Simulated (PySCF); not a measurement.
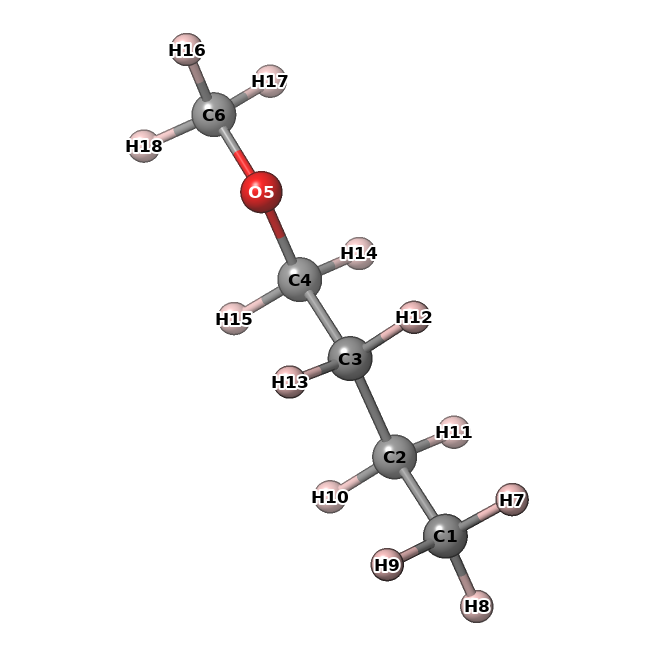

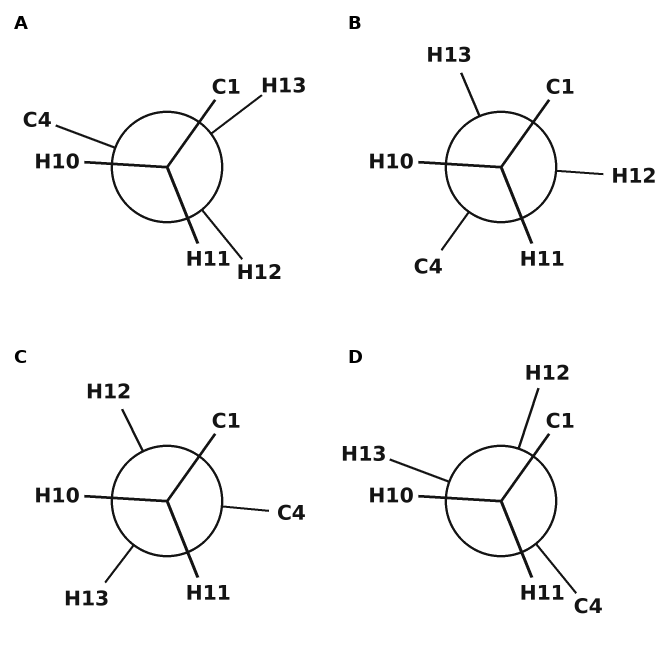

Depth is shown by fading: the farther an atom, the more it takes the colour of the background. Bonds that would overlap in a projection are set slightly apart. The computed structure is the end point of a PBE0-D3(BJ)/def2-SVP optimisation. No frequency run is at hand to confirm it as a minimum.

**Which Newman projection shows the view along C2–C3, with C2 in front?**

B. The torsion angle C1–C2–C3–C4 is 180°, antiperiplanar (anti).

The PBE0-D3(BJ)/def2-SVP geometry optimisation behind this (18 atoms in its input) needed 36 s on one thread (processor not recorded).
